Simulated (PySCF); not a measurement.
# One shape, several levels: CH2ClNSi (SMILES N#C[SiH2]Cl)

Aim: a comparison of 6 runs (HF/3-21G, BLYP/def2-SVPD, M06-L/def2-SVPD, PBE/def2-SVPD, SVWN5/def2-SVPD, wB97X/def2-SVPD) of CH2ClNSi. The job is set up through a Python script.

The results are computed with PySCF 2.14.0.

2 further runs of the same task are left out: 2 set aside as unsound or not needed.

## (1) Starting point

CH2ClNSi has 6 atoms, charge 0, and is taken as a singlet. As SMILES, `N#C[SiH2]Cl`. One bond was lengthened or shortened from a relaxed shape.

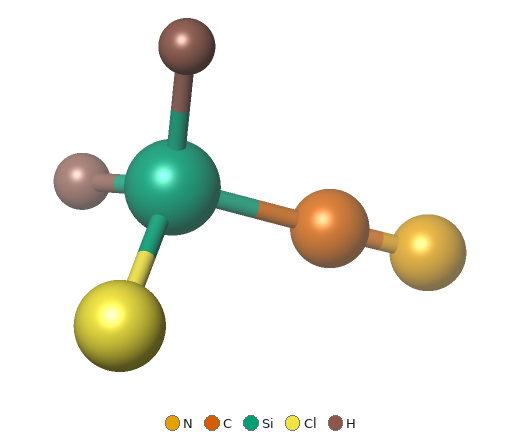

The structure, seen from a chosen angle (nitrogen amber, carbon orange, silicon teal, chlorine yellow, hydrogen brown).

## (2) The energy at HF/3-21G (run 1)

The input, input.xyz:

```xyz
6

N      0.725046    -2.319972     0.698819
C      0.418146    -1.285772     0.295819
Si    -0.045754     0.383028    -0.339781
Cl    -1.884154     0.250128    -1.200881
H      0.958546     0.774228    -1.346481
H     -0.096700     1.443000     0.983200
```

The input, job.py:

```python
from pyscf import gto, scf

system = gto.M(
    atom='input.xyz',
    charge=0,
    basis='3-21g',
    verbose=4,
    max_memory=1860,
)

calc0 = scf.RHF(system)
calc0.conv_tol = 1e-10
calc0.kernel()
if not calc0.converged:
    calc0 = calc0.newton().run(calc0.mo_coeff, calc0.mo_occ)

e_tot = calc0.e_tot
print(f'total energy: {e_tot:.8f} hartree')
```

On the command line:

```console
$ OMP_NUM_THREADS=1 python job.py
```

The log of the run:

```text
PySCF version 2.14.0

[INPUT] num. atoms = 6
[INPUT] num. electrons = 46
[INPUT] charge = 0
[INPUT] spin (= nelec alpha-beta = 2S) = 0
[INPUT] symmetry False subgroup None
[INPUT] Mole.unit = angstrom
[INPUT] Symbol           X                Y                Z      unit          X                Y                Z       unit  Magmom
[INPUT]  1 N      0.725046000000  -2.319972000000   0.698819000000 AA    1.370138367711  -4.384111696659   1.320576520642 Bohr   0.0
[INPUT]  2 C      0.418146000000  -1.285772000000   0.295819000000 AA    0.790181420082  -2.429756938634   0.559016892443 Bohr   0.0
[INPUT]  3 Si    -0.045754000000   0.383028000000  -0.339781000000 AA   -0.086462529103   0.723818018040  -0.642093032331 Bohr   0.0
[INPUT]  4 Cl    -1.884154000000   0.250128000000  -1.200881000000 AA   -3.560535036504   0.472673416085  -2.269336198194 Bohr   0.0
[INPUT]  5 H      0.958546000000   0.774228000000  -1.346481000000 AA    1.811389417797   1.463078877970  -2.544480321930 Bohr   0.0
[INPUT]  6 H     -0.096700000000   1.443000000000   0.983200000000 AA   -0.182736516245   2.726874797747   1.857978725672 Bohr   0.0

nuclear repulsion = 174.905660021871
number of shells = 28
number of NR pGTOs = 90
number of NR cGTOs = 48
basis = 3-21g
ecp = {}

******** <class 'pyscf.scf.hf.RHF'> ********
method = RHF
initial guess = minao
damping factor = 0
level_shift factor = 0
DIIS = <class 'pyscf.scf.diis.CDIIS'>
diis_start_cycle = 1
diis_space = 8
diis_damp = 0
SCF conv_tol = 1e-10
SCF conv_tol_grad = None
SCF max_cycles = 50
direct_scf = True
direct_scf_tol = 1e-13
Set gradient conv threshold to 1e-05
Initial guess from minao.
init E= -837.429399052752
  HOMO = -0.341030175988362  LUMO = 0.0241960404858625  gap/eV = 9.93831
cycle= 1 E= -837.584347000655  delta_E= -0.155  |g|= 0.492  |ddm|=  2.4
  HOMO = -0.473913255091739  LUMO = 0.0398510599051232  gap/eV = 13.98024
cycle= 2 E= -837.627574810363  delta_E= -0.0432  |g|= 0.447  |ddm|= 0.898
  HOMO = -0.467479557211694  LUMO = 0.066307348639727  gap/eV = 14.52508
cycle= 3 E= -837.669551449059  delta_E= -0.042  |g|= 0.049  |ddm|= 0.324
  HOMO = -0.464628484806212  LUMO = 0.078221296135486  gap/eV = 14.77169
cycle= 4 E= -837.670671932398  delta_E= -0.00112  |g|= 0.0191  |ddm|= 0.0905
  HOMO = -0.463773407663144  LUMO = 0.0778299875440047  gap/eV = 14.73778
cycle= 5 E= -837.67080770973  delta_E= -0.000136  |g|= 0.00424  |ddm|= 0.036
  HOMO = -0.464593742862044  LUMO = 0.0772267382754404  gap/eV = 14.74369
cycle= 6 E= -837.670815345438  delta_E= -7.64e-06  |g|= 0.00144  |ddm|= 0.00974
  HOMO = -0.464428325226802  LUMO = 0.0773831645825585  gap/eV = 14.74344
cycle= 7 E= -837.670816050574  delta_E= -7.05e-07  |g|= 0.000224  |ddm|= 0.0033
  HOMO = -0.464422263933606  LUMO = 0.0774006803278655  gap/eV = 14.74375
cycle= 8 E= -837.67081606927  delta_E= -1.87e-08  |g|= 2.97e-05  |ddm|= 0.000557
  HOMO = -0.464421806595495  LUMO = 0.077400046395506  gap/eV = 14.74372
cycle= 9 E= -837.670816070082  delta_E= -8.12e-10  |g|= 1.29e-05  |ddm|= 7.57e-05
  HOMO = -0.464422179145846  LUMO = 0.077400404185501  gap/eV = 14.74374
cycle= 10 E= -837.670816070306  delta_E= -2.24e-10  |g|= 6.93e-06  |ddm|= 2.74e-05
  HOMO = -0.464422482153456  LUMO = 0.0774007329469995  gap/eV = 14.74376
cycle= 11 E= -837.670816070395  delta_E= -8.9e-11  |g|= 2.22e-06  |ddm|= 2.3e-05
  HOMO = -0.46442238562814  LUMO = 0.0774008102773216  gap/eV = 14.74376
Extra cycle  E= -837.670816070403  delta_E= -8.19e-12  |g|= 1.44e-06  |ddm|= 3.45e-06
converged SCF energy = -837.670816070403
total energy: -837.67081607 hartree
```

Wall time 0.87 s (1 thread of Intel Xeon at 2.70GHz, shared host); peak memory 0.1 GiB.

## (3) The energy at BLYP/def2-SVPD (run 2)

The input, input.py:

```python
from pyscf import gto, dft

molecule = gto.Mole()
molecule.atom = [
    ('N', (0.725046, -2.319972, 0.698819)),
    ('C', (0.418146, -1.285772, 0.295819)),
    ('Si', (-0.045754, 0.383028, -0.339781)),
    ('Cl', (-1.884154, 0.250128, -1.200881)),
    ('H', (0.958546, 0.774228, -1.346481)),
    ('H', (-0.096700, 1.443000, 0.983200)),
]
molecule.verbose = 3
molecule.charge = 0
molecule.max_memory = 1860
molecule.basis = 'def2-svpd'
molecule.build()

mf = dft.RKS(molecule)
mf.xc = 'blyp'
mf.grids.level = 5
mf.conv_tol = 1e-10
mf.kernel()
if not mf.converged:
    mf = mf.newton().run(mf.mo_coeff, mf.mo_occ)

energy = mf.e_tot
print('Final energy', energy)
```

On the command line:

```console
$ OMP_NUM_THREADS=1 python input.py
```

The log of the run:

```text
converged SCF energy = -843.445563056829
Final energy -843.4455630568287
```

Run time: 23 s. Hardware: 1 thread of Intel Xeon at 2.70GHz, shared host; peak memory 0.56 GiB.

Runs 3 to 4 aren't shown in full; the table further down has their settings and results.

## (4) A single-point energy at SVWN5/def2-SVPD (run 5)

The input, input.py:

```python
from pyscf import gto, dft

mol = gto.Mole()
mol.atom = '''
N        0.725046      -2.319972       0.698819
C        0.418146      -1.285772       0.295819
Si      -0.045754       0.383028      -0.339781
Cl      -1.884154       0.250128      -1.200881
H        0.958546       0.774228      -1.346481
H       -0.096700       1.443000       0.983200
'''
mol.basis = 'def2-svpd'
mol.spin = 0
mol.verbose = 3
mol.max_memory = 1860
mol.build()

calc0 = dft.RKS(mol)
calc0.xc = 'svwn'
calc0.grids.level = 5
calc0.conv_tol = 1e-10
calc0.kernel()
if not calc0.converged:
    calc0 = calc0.newton().run(calc0.mo_coeff, calc0.mo_occ)

energy = calc0.e_tot
print('Final energy', energy)
```

On the command line:

```console
$ OMP_NUM_THREADS=1 python input.py
```

The log of the run:

```text
converged SCF energy = -840.029437678723
Final energy -840.0294376787234
```

Wall time 9.9 s (1 thread of Intel Xeon at 2.70GHz, shared host); peak memory 0.38 GiB.

## (5) The energy at wB97X/def2-SVPD (run 6)

The input, run.py:

```python
from pyscf import gto, dft

mol = gto.M(
    atom=[
    ('N', (0.725046, -2.319972, 0.698819)),
    ('C', (0.418146, -1.285772, 0.295819)),
    ('Si', (-0.045754, 0.383028, -0.339781)),
    ('Cl', (-1.884154, 0.250128, -1.200881)),
    ('H', (0.958546, 0.774228, -1.346481)),
    ('H', (-0.096700, 1.443000, 0.983200)),
],
    charge=0,
    verbose=3,
    max_memory=1860,
    basis='def2-svpd',
)

mf = dft.RKS(mol, xc='wb97x')
mf.grids.level = 5
mf.conv_tol = 1e-10
mf.kernel()
if not mf.converged:
    mf = mf.newton().run(mf.mo_coeff, mf.mo_occ)

e_final = mf.e_tot
print(f'total energy: {e_final:.8f} hartree')
```

On the command line:

```console
$ OMP_NUM_THREADS=1 python run.py
```

The log of the run:

```text
converged SCF energy = -843.443315983902
total energy: -843.44331598 hartree
```

It took 31 s on 1 thread of Intel Xeon at 2.70GHz, shared host; peak memory 0.56 GiB.

## (6) Overview of the runs

```tsv
run	level	integration grid	energy (Eh)	dipole moment (D)	HOMO energy (eV)	LUMO energy (eV)	wall time
1	HF/3-21G	–	-837.670816	3.09	-12.64	2.11	0.87 s
2	BLYP/def2-SVPD	5	-843.445563	2.92	-8.10	-2.26	23 s
3	M06-L/def2-SVPD	5	-843.467088	3.00	-8.53	-2.05	35 s
4	PBE/def2-SVPD	5	-843.024316	2.90	-8.23	-2.42	21 s
5	SVWN5/def2-SVPD	5	-840.029438	3.03	-8.29	-2.66	9.9 s
6	wB97X/def2-SVPD	5	-843.443316	3.03	-11.94	0.64	31 s
```

## (7) What came out

| quantity | value |
| --- | --- |
| run 6: total energy | -843.44332 Eh |
| run 6: dipole moment | 3.03 D |
| run 6: HOMO energy | -11.94 eV |
| run 6: LUMO energy | 0.64 eV |
| run 6: HOMO–LUMO gap | 12.57 eV |

What this shows: The dipole moment (its size) runs from 2.90 D (PBE/def2-SVPD) to 3.09 D (HF/3-21G). The two ends differ in method and basis. The HOMO–LUMO gap runs from 5.63 eV (SVWN5/def2-SVPD) to 14.74 eV (HF/3-21G). Totals of different functionals can't be ranked against each other. All runs together took 2 min, the longest 35 s.
